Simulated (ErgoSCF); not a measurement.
**One shape, several levels: SiH3O (SMILES O[SiH2])**

Aim: a comparison of 6 runs (UHF/STO-3G, UHF/3-21G, UHF/def2-SVP, UPBE/6-31G*, UCAM-B3LYP/cc-pVDZ, UPBE0/def2-SVP) of SiH3O. 

Program for the calculation: ErgoSCF 3.8.

1 further run of the same task is left out (set aside as unsound or not needed).

### 1 The molecule

SiH3O: 5 atoms, total charge 0, spin state doublet. SMILES: `O[SiH2]`. The shape is that of a GFN2-xTB optimisation. This is one conformer, not always the lowest.

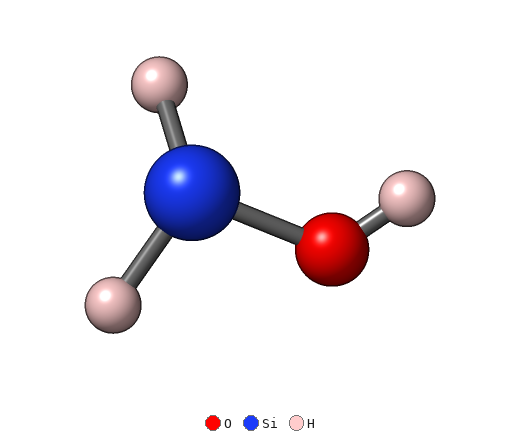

The structure, seen from a chosen angle (oxygen red, silicon blue, hydrogen pink).

### 2 A single-point energy at UHF/STO-3G (run 1)

File run.inp:

```
set_nthreads("env")
molecule_inline Angstrom
O      0.557310    -0.433760     0.798460
Si     0.001930     0.341950    -0.533940
H      0.725690    -1.370660     0.814800
H     -1.244820    -0.253580    -1.000760
H     -0.040110     1.716040    -0.078560
EOF
basis = "STO-3G"
scf.max_number_of_iterations = 120
tmpdir = "."
scf.use_diagonalization = 1
scf.output_mulliken_pop = 1
spin_polarization = 1
run "HF"
```

The basis set STO-3G is read from a file made from the Basis Set Exchange's data (not shown).

Run with:

```sh
ergo run.inp
```

Standard output:

```text
[...]
INSC SCF_general constructor, number of basis functions: 17
[...]
INSC Energy   1 =       -315.45550674578
[...]
INDE E_LUMO =          0.24671930424
[...]
INSC Energy  13 =       -361.12545332263  ( diff     -0.000000000009550 )
[...]
RESC CONVERGED after  13 iterations.
RESC FINAL ENERGY:       -361.12545332263
RESC FINAL <S2> =          0.75164221216
[...]
INSC SCF: dipole_moment_x [atomic units] =       0.05139900
INSC SCF: dipole_moment_y [atomic units] =      -0.34078289
INSC SCF: dipole_moment_z [atomic units] =      -0.55279817
[...]
```

Run time: 1.1 s. Hardware: 1 thread of Arm Neoverse V2, shared host; peak memory 0.26 GiB.

### 3 A single-point energy at UHF/3-21G (run 2)

File input.ego:

```
set_nthreads("env")
scf.output_mulliken_pop = 1
tmpdir = "."
scf.max_number_of_iterations = 120
basis = "3-21G"
scf.use_diagonalization = 1
spin_polarization = 1
molecule_inline Angstrom
O  0.557310 -0.433760 0.798460
Si 0.001930 0.341950 -0.533940
H  0.725690 -1.370660 0.814800
H  -1.244820 -0.253580 -1.000760
H  -0.040110 1.716040 -0.078560
EOF
run "HF"
```

The basis set 3-21G is read from a file made from the Basis Set Exchange's data (not shown).

Run with:

```sh
ergo input.ego
```

Standard output:

```text
[...]
INSC SCF_general constructor, number of basis functions: 28
[...]
INSC Energy   1 =       -230.88977653679
[...]
INDE E_LUMO =          0.06117725422
[...]
INSC Energy  16 =       -363.56304392749  ( diff     -0.000000000004377 )
[...]
RESC CONVERGED after  16 iterations.
RESC FINAL ENERGY:       -363.56304392749
RESC FINAL <S2> =          0.75211587127
[...]
INSC SCF: dipole_moment_x [atomic units] =      -0.00756341
INSC SCF: dipole_moment_y [atomic units] =      -0.52903650
INSC SCF: dipole_moment_z [atomic units] =      -0.53005725
[...]
```

Run time: 1.3 s. Hardware: 1 thread of Arm Neoverse V2, shared host; peak memory 0.26 GiB.

### 4 A single-point energy at UHF/def2-SVP (run 3)

File input.xyz:

```xyz
5

O      0.557310    -0.433760     0.798460
Si     0.001930     0.341950    -0.533940
H      0.725690    -1.370660     0.814800
H     -1.244820    -0.253580    -1.000760
H     -0.040110     1.716040    -0.078560
```

File ergo.in:

```
# H3OSi
set_nthreads(1)
molecule "input.xyz"
spin_polarization = 1
scf.output_mulliken_pop = 1
scf.max_number_of_iterations = 120
tmpdir = "."
charge = 0
basis = "def2-SVP"
scf.use_diagonalization = 1
run "HF"
```

The basis set def2-SVP is read from a file made from the Basis Set Exchange's data (not shown).

Run with:

```sh
ergo < ergo.in
```

Standard output:

```text
[...]
INSC SCF_general constructor, number of basis functions: 47
[...]
INSC Energy   1 =       -155.44460405423
[...]
INDE E_LUMO =          0.07323377416
[...]
INSC Energy  17 =       -365.37607052849  ( diff     -0.000000000007958 )
[...]
RESC CONVERGED after  17 iterations.
RESC FINAL ENERGY:       -365.37607052849
RESC FINAL <S2> =          0.75291250205
[...]
INSC SCF: dipole_moment_x [atomic units] =      -0.01403580
INSC SCF: dipole_moment_y [atomic units] =      -0.48693554
INSC SCF: dipole_moment_z [atomic units] =      -0.32583317
[...]
```

It took 6.9 s on 1 thread of Arm Neoverse V2, shared host; peak memory 0.26 GiB.

Runs 4 to 5 aren't shown in full; the table further down has their settings and results.

### 5 A single-point energy at UPBE0/def2-SVP (run 6)

File ergo.in:

```
set_nthreads(1)
scf.max_number_of_iterations = 120
tmpdir = "."
XC.sparse_mode = 0
scf.use_diagonalization = 1
XC.radint = 1e-11
scf.output_mulliken_pop = 1
basis = "def2-SVP"
spin_polarization = 1
XC.angint = 41
molecule_inline Angstrom
O      0.557310    -0.433760     0.798460
Si     0.001930     0.341950    -0.533940
H      0.725690    -1.370660     0.814800
H     -1.244820    -0.253580    -1.000760
H     -0.040110     1.716040    -0.078560
EOF
run "PBE0"
```

The basis set def2-SVP is read from a file made from the Basis Set Exchange's data (not shown).

Run with:

```sh
ergo ergo.in
```

Standard output:

```text
[...]
INDF Weighted mixed functional:
[...]
INSC Energy   1 =       -160.90050165019
[...]
INDE E_LUMO =         -0.06486815981
[...]
INSC Energy  15 =       -366.13321960903  ( diff     -0.000000000002046 )
[...]
RESC CONVERGED after  15 iterations.
RESC FINAL ENERGY:       -366.13321960903
RESC FINAL <S2> =          0.75150108215
[...]
INSC SCF: dipole_moment_x [atomic units] =      -0.01654570
INSC SCF: dipole_moment_y [atomic units] =      -0.50284988
INSC SCF: dipole_moment_z [atomic units] =      -0.16250087
[...]
```

Run time: 9.3 s. Hardware: 1 thread of Arm Neoverse V2, shared host; peak memory 0.26 GiB.

### 6 Overview of the runs

| run | level | integration grid | radint | energy (Eh) | dipole moment (D) | ⟨S²⟩ | wall time |
| --- | --- | --- | --- | --- | --- | --- | --- |
| 1 | UHF/STO-3G | – | – | -361.125453 | 1.66 | 0.752 | 1.1 s |
| 2 | UHF/3-21G | – | – | -363.563044 | 1.90 | 0.752 | 1.3 s |
| 3 | UHF/def2-SVP | – | – | -365.376071 | 1.49 | 0.753 | 6.9 s |
| 4 | UPBE/6-31G* (spherical functions) | Turbo | 1e-11 | -366.224036 | 1.36 | 0.751 | 4.2 s |
| 5 | UCAM-B3LYP/cc-pVDZ | Turbo | 1e-11 | -366.464801 | 1.33 | 0.752 | 20 s |
| 6 | UPBE0/def2-SVP | Turbo | 1e-11 | -366.133220 | 1.34 | 0.752 | 9.3 s |

### 7 What came out

```
            quantity          value
 run 6: total energy  -366.13322 Eh
run 6: dipole moment         1.34 D
         run 6: ⟨S²⟩          0.752
```

What this shows: The dipole moment (its size) runs from 1.33 D (UCAM-B3LYP/cc-pVDZ) to 1.90 D (UHF/3-21G). The two ends differ in method and basis. Totals of different functionals can't be ranked against each other. In run 1 the basis is minimal, so the values are rough. All runs together took 43 s, the longest 20 s.
